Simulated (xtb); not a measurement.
# CH2F2O2Si (SMILES FC1(F)O[SiH2]O1) at GFN2-xTB

What is the energy difference between two shapes of CH2F2O2Si at GFN2-xTB? 

The calculation is run with xtb 6.7.1.

5 further runs of the same task are left out: 5 set aside as unsound or not needed.

### Step 1. The molecule

The species is CH2F2O2Si (8 atoms), meant as a singlet with charge 0. As SMILES, `FC1(F)O[SiH2]O1`. Geometry: optimised at GFN2-xTB.

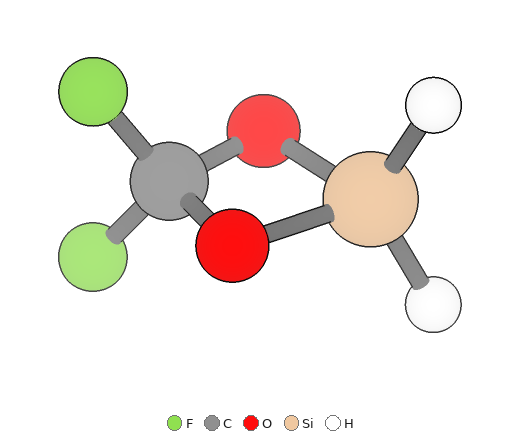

Viewed from a chosen angle; fluorine green, carbon grey, oxygen red, silicon light orange, hydrogen white.

### Step 2. Energy and gradient at GFN2-xTB

Contents of .CHRG:

```
0
```

Contents of .UHF:

```
0
```

Contents of struc.tmol:

```
$coord
     -0.568694179945     -1.152147120923      3.707359197597  f
      0.489949292332      0.081220428836      1.772695385728  c
      2.328709503376      1.473929685424      2.803975623720  f
      1.384016516415     -1.519150831587     -0.017895706400  o
     -0.536153096079     -0.126743931179     -2.143478548641  si
     -1.208234192302      1.518583913749      0.500588450413  o
      0.888643710105      1.392765948372     -3.908577235347  h
     -2.604174880563     -1.776361454409     -2.819906014950  h
$end
```

Launch:

```console
$ xtb struc.tmol --json --grad --gfn2 | tee out.txt
```

The program printed, cut to the lines that bear on the results:

```text
* xtb version 6.7.1
[...]
          :  # basis functions                  32          :
[...]
          :  # electrons                        36          :
[...]
          :  Hamiltonian                  GFN2-xTB          :
[...]
          :  net charge                          0          :
          :  unpaired electrons                  0          :
[...]
   *** convergence criteria satisfied after 12 iterations ***
[...]
         ::                     SUMMARY                     ::
         :::::::::::::::::::::::::::::::::::::::::::::::::::::
         :: total energy             -22.597579877233 Eh    ::
         :: gradient norm              0.000443113400 Eh/a0 ::
         :: HOMO-LUMO gap              5.771846958343 eV    ::
         ::.................................................::
         :: SCC energy               -22.681489661578 Eh    ::
         :: -> isotropic ES            0.110741857811 Eh    ::
         :: -> anisotropic ES         -0.016249925949 Eh    ::
         :: -> anisotropic XC         -0.023765443167 Eh    ::
         :: -> dispersion             -0.004360691446 Eh    ::
         :: repulsion energy           0.083909784345 Eh    ::
         :: add. restraining           0.000000000000 Eh    ::
         :: total charge               0.000000000000 e     ::
         :::::::::::::::::::::::::::::::::::::::::::::::::::::
[...]
        18        2.0000           -0.4839881             -13.1700 (HOMO)
        19                         -0.2718766              -7.3981 (LUMO)
[...]
     #   Z          covCN         q      C6AA      α(0)
     1   9 f        0.789    -0.215    11.392     3.987
     2   6 c        4.037     0.600    12.721     5.066
     3   9 f        0.789    -0.215    11.393     3.987
     4   8 o        1.624    -0.426    21.371     6.240
     5  14 si       4.143     0.668    92.708    18.411
     6   8 o        1.624    -0.426    21.377     6.241
     7   1 h        0.923     0.007     2.939     2.681
     8   1 h        0.923     0.007     2.940     2.682
[...]
     #   Z sym  total        # sym  WBO       # sym  WBO       # sym  WBO
 ---------------------------------------------------------------------------
     1   9 f    1.071 --     2 c    0.934
     2   6 c    3.886 --     4 o    1.030     6 o    1.030     1 f    0.934
                             3 f    0.934
     3   9 f    1.071 --     2 c    0.934
     4   8 o    2.152 --     2 c    1.030     5 si   0.927
     5  14 si   3.625 --     4 o    0.927     6 o    0.926     8 h    0.884
                             7 h    0.884
     6   8 o    2.152 --     2 c    1.030     5 si   0.926
     7   1 h    1.000 --     5 si   0.884
     8   1 h    1.000 --     5 si   0.884
 ---------------------------------------------------------------------------
[...]
molecular dipole:
                 x           y           z       tot (Debye)
 q only:       -0.529      -0.108      -2.020
   full:       -0.436      -0.089      -1.670       4.392
molecular quadrupole (traceless):
[...]
          | TOTAL ENERGY              -22.597579877233 Eh   |
          | GRADIENT NORM               0.000443113400 Eh/α |
          | HOMO-LUMO GAP               5.771846958343 eV   |
           -------------------------------------------------
[...]
```

Standard error:

```text
normal termination of xtb
```

It took 0.034 s on 1 thread of Intel Xeon Platinum 8375C at 2.90GHz (Ice Lake), shared host.

### Step 3. The distorted shape: the charge distribution at GFN2-xTB

Contents of detailed.inp:

```
$chrg 0
$spin 0
$end
```

Contents of coord:

```
$coord
     -0.700525253851     -1.046800558654      3.634823950029  f
      0.600983930236     -0.026762301377      1.945858549432  c
      2.083268094858      1.373297989836      3.045221840242  f
      1.693835224821     -1.701122008757     -0.008796675110  o
     -0.383682433440      0.024298098510     -2.182939809575  si
     -1.240359536421      1.605059670938      0.554230216187  o
      0.758188356818      1.630187359217     -4.185265265337  h
     -2.564052215485     -1.363569679746     -2.873704627992  h
$end
```

Launch:

```console
$ xtb coord -I detailed.inp --lmo --norestart --gfn 2 > coord.out
```

The program printed, cut to the lines that bear on the results:

```text
* xtb version 6.7.1
[...]
          :  # basis functions                  32          :
[...]
          :  # electrons                        36          :
[...]
          :  Hamiltonian                  GFN2-xTB          :
[...]
          :  net charge                          0          :
          :  unpaired electrons                  0          :
[...]
   *** convergence criteria satisfied after 12 iterations ***
[...]
         ::                     SUMMARY                     ::
         :::::::::::::::::::::::::::::::::::::::::::::::::::::
         :: total energy             -22.547762085317 Eh    ::
         :: gradient norm              0.227529557691 Eh/a0 ::
         :: HOMO-LUMO gap              5.506955960978 eV    ::
         ::.................................................::
         :: SCC energy               -22.635658339135 Eh    ::
         :: -> isotropic ES            0.108710695788 Eh    ::
         :: -> anisotropic ES         -0.011197242960 Eh    ::
         :: -> anisotropic XC         -0.021564857816 Eh    ::
         :: -> dispersion             -0.004352809061 Eh    ::
         :: repulsion energy           0.087896253818 Eh    ::
         :: add. restraining           0.000000000000 Eh    ::
         :: total charge               0.000000000000 e     ::
         :::::::::::::::::::::::::::::::::::::::::::::::::::::
[...]
        18        2.0000           -0.4710503             -12.8179 (HOMO)
        19                         -0.2686734              -7.3110 (LUMO)
[...]
     #   Z          covCN         q      C6AA      α(0)
     1   9 f        0.832    -0.162    10.847     3.891
     2   6 c        3.897     0.585    12.884     5.102
     3   9 f        0.832    -0.147    10.702     3.865
     4   8 o        1.587    -0.459    22.071     6.340
     5  14 si       4.002     0.646    93.223    18.463
     6   8 o        1.602    -0.460    22.084     6.342
     7   1 h        0.911    -0.005     3.147     2.775
     8   1 h        0.928     0.002     3.017     2.716
[...]
          | TOTAL ENERGY              -22.547762085317 Eh   |
          | GRADIENT NORM               0.227529557691 Eh/α |
          | HOMO-LUMO GAP               5.506955960978 eV   |
           -------------------------------------------------
[...]
```

Standard error:

```text
normal termination of xtb
```

It also wrote xtblmoinfo:

```text
8
 9       -0.7005252539       -1.0468005587        3.6348239500 -0.1619960278E+00
 6        0.6009839302       -0.0267623014        1.9458585494  0.5851470942E+00
 9        2.0832680949        1.3732979898        3.0452218402 -0.1472853327E+00
 8        1.6938352248       -1.7011220088       -0.0087966751 -0.4590885983E+00
14       -0.3836824334        0.0242980985       -2.1829398096  0.6459718412E+00
 8       -1.2403595364        1.6050596709        0.5542302162 -0.4601851681E+00
 1        0.7581883568        1.6301873592       -4.1852652653 -0.4881593532E-02
 1       -2.5640522155       -1.3635696797       -2.8737046280  0.2317784987E-02
   18    1.36962003   -0.26867340   -0.47105031  -22.63565922
 1        1.5460939407        0.7996451855        2.5489258766
 1       -0.1779613346       -0.7102590203        2.9185218811
 2        2.5493927002        1.3924993277        2.8358383179
 1        1.2652554512       -1.0267726183        0.8692238927
 2        2.0788550377        1.1992980242        3.5144402981
 2       -0.8156269789       -1.5372920036        3.5446507931
 1       -0.4816036224        0.9508864880        1.1446306705
 2        1.8461109400        1.7953732014        3.0060470104
 2       -0.4349979162       -0.9782871604        4.0562086105
 2       -1.0977064371       -0.7622518539        3.6223566532
 1       -1.0362071991        1.3140653372       -0.3393394053
 1        1.1983748674       -1.3043915033       -0.7602187991
 1       -1.9738370180       -1.0473864079       -2.7487945557
 2       -1.1342281103        2.0850553513        0.5816680789
 1        0.4924868643        1.1763025522       -3.6426904202
 2        2.1687257290       -1.5812661648       -0.0927257687
 2        1.4930341244       -2.1550407410        0.0302147809
 2       -1.6917901039        1.3903183937        0.6055656672
  0.008392  0.000146  0.008511  0.068543  0.254914  0.195406  0.222028  0.242060
  0.004468  0.023328  0.004753  0.063899  0.863043  0.035152  0.002723  0.002634
```

Wall time 0.038 s (1 thread of Intel Xeon Platinum 8375C at 2.90GHz (Ice Lake), shared host).

Atomic charges (e):

```tsv
atom	Mulliken
F1	-0.162
C2	+0.585
F3	-0.147
O4	-0.459
Si5	+0.646
O6	-0.460
H7	-0.005
H8	+0.002
```

### Step 4. Summary of results

Level: GFN2-xTB.

```
                                       quantity          value
                      first shape: total energy   -22.59758 Eh
                     first shape: dipole moment         4.39 D
                       first shape: HOMO energy      -13.17 eV
                       first shape: LUMO energy       -7.40 eV
                     first shape: HOMO–LUMO gap        5.77 eV
                 first shape: dispersion energy  -11.45 kJ/mol
          first shape: largest force on an atom     0.012 eV/Å
    first shape: mean polarisability (D4 model)     49.3 bohr³
                  distorted shape: total energy   -22.54776 Eh
                 distorted shape: dipole moment         3.48 D
                   distorted shape: HOMO energy      -12.82 eV
                   distorted shape: LUMO energy       -7.31 eV
                 distorted shape: HOMO–LUMO gap        5.51 eV
             distorted shape: dispersion energy  -11.43 kJ/mol
distorted shape: mean polarisability (D4 model)     49.5 bohr³
         energy change with the atoms displaced       1.356 eV
```

In words: With the atoms displaced the energy rises by 1.36 eV (131 kJ/mol). Mulliken charges (first shape) run from -0.43 on O6 to +0.67 on Si5.
